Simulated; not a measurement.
AlClF₂H₂O

The calculation's input:

```
crystal:
  periodic: [false, false, false]
  atoms:
    - { symbol: Al, position_ang: [0.015674, -0.447392, -0.496418] }
    - { symbol: Cl, position_ang: [0.019093, -0.083334, 2.908702] }
    - { symbol: F, position_ang: [1.413171, 0.352837, -0.764175] }
    - { symbol: F, position_ang: [-1.387977, 0.163034, -1.072122] }
    - { symbol: O, position_ang: [0.047177, -1.997041, 0.279687] }
    - { symbol: H, position_ang: [-0.626025, -2.653332, 0.197128] }
    - { symbol: H, position_ang: [0.208487, -1.273172, 2.361497] }
basis:
  gaussian: { orbitals: def2-SVP }
hamiltonian:
  xc: hf
relax:
  f_tol: 0.03
  max_steps: 50
output:
  orbitals: {}
```

Command:

```sh
dft run input.yaml --threads 1 --pin off --max-ram 2048MiB --backend cpu --events-out ev --progress --plain --runs-dir out
```

The fields are those of the run's last geometry, not of the input's.

Computed with RHF/def2-SVP.

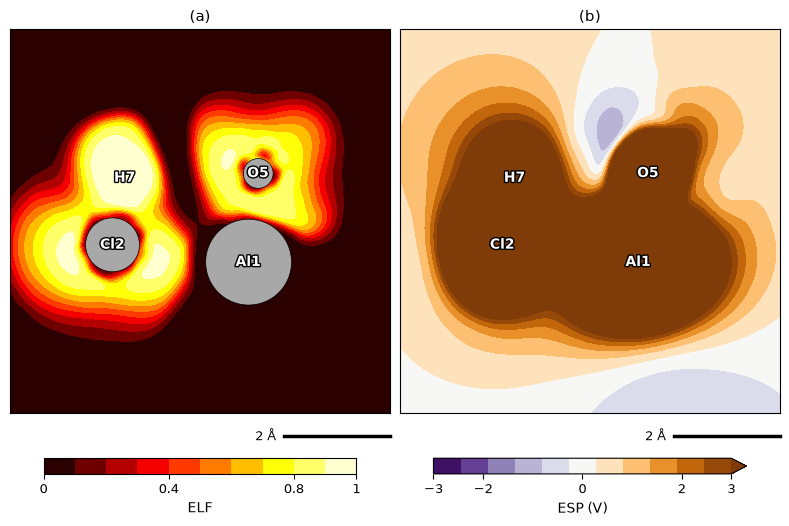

Figure 1. (a) ELF; (b) molecular electrostatic potential on the plane of atoms Al1, Cl2 and H7. Grey discs cover the atomic cores in the ELF map.

Question: What do the fields say about this system?

Answer: Atoms in the plane: Al, Cl, O and H. Al–O (1.69 Å): the ELF peaks at about 0.90 in the valence shell of O, 0.7 Å from its nucleus, and is about 0.30 at the midpoint. Al–Cl (2.59 Å): the ELF peaks at about 0.90 in the valence shell of Cl, 0.9 Å from its nucleus, and is about 0.80 at the midpoint. Cl–H (1.28 Å): the ELF climbs to about 1 towards the hydrogen, as it does in any bond to H. The ELF also peaks beside Cl2 and O5, away from the bonds: lone-pair regions. In this plane, outside the dense part of the molecule, the potential is most negative (−1.2 V) near O5.

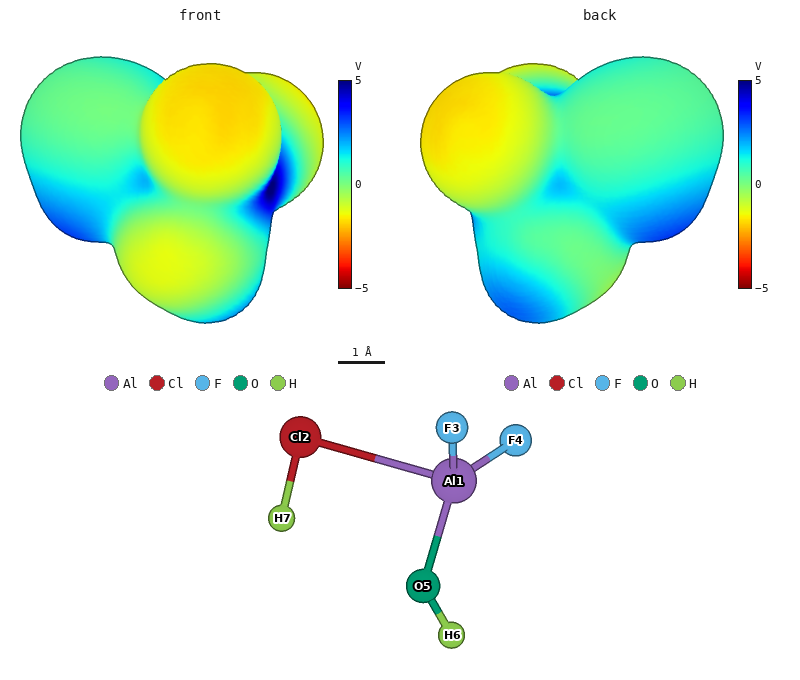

Figure 2. The molecular electrostatic potential painted on the density surface at 0.002 e/bohr³, seen from the front and from behind; the colour scale runs from red (negative) to blue (positive). The bare structure is drawn below in the same view.

Question: Where is the surface potential most negative and most positive?

Answer: The most negative region (about −1.8 V) lies over F3, the most positive (about +4.5 V) over Al1.

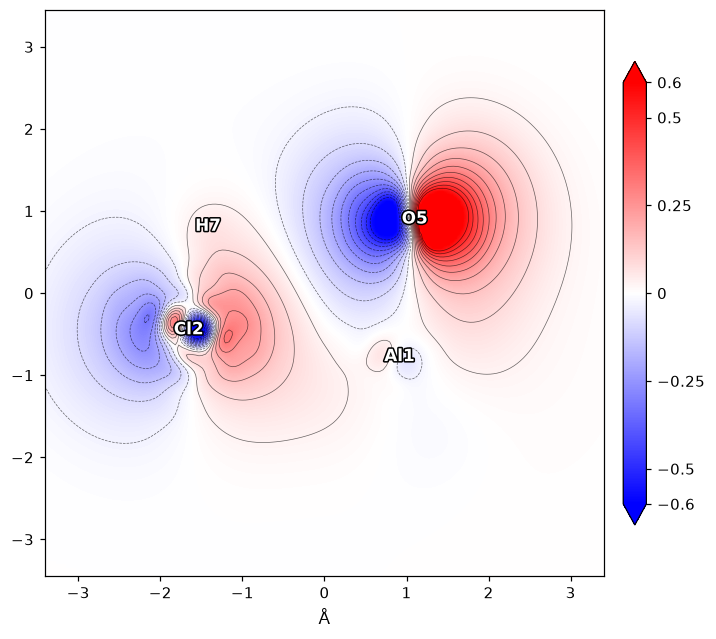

Figure 3. The HOMO on the plane of atoms Al1, Cl2 and H7 (values in Å⁻³ᐟ²; the overall sign is arbitrary).

Question: Describe this orbital and give its energy.

Answer: It lies mainly on O5 (about 70 %) and Cl2 (about 15 %); largely a lone pair of O5. Its energy is −13.74 eV.

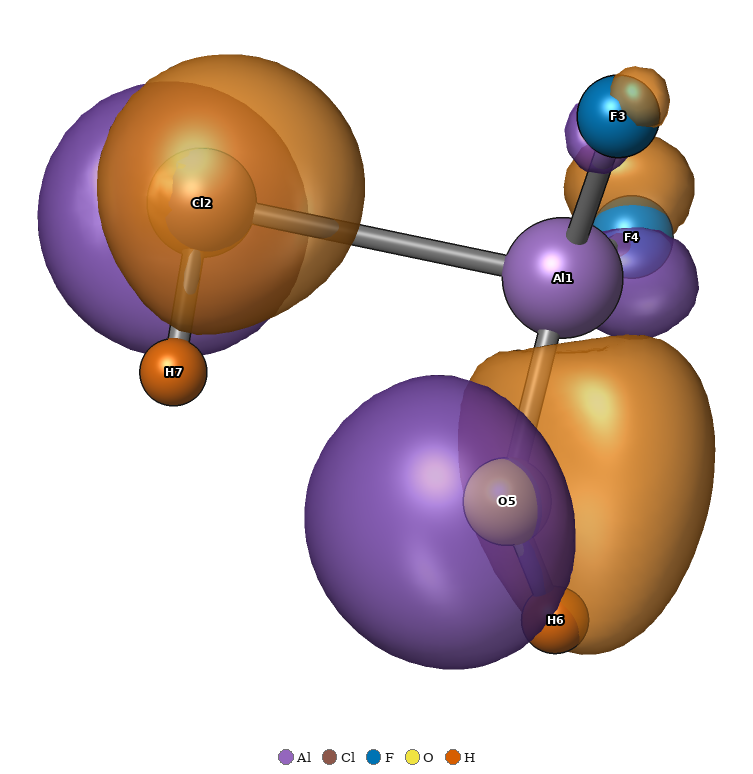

Figure 4. The HOMO−1 at ±0.1 Å⁻³ᐟ² (orange and purple are the two phases), seen across its widest extent.

Question: What is the character of this orbital?

Answer: By Hirshfeld shares it lies mainly on O5 (about 60 %), Cl2 (about 25 %) and Al1 (about 5 %). Its energy is −14.32 eV.

The run behind this (7 atoms in its input) took 24 s on one thread of Arm Neoverse V1, with a peak memory of 0.16 GiB. The host was shared, so the time is rough. The program was a development build.
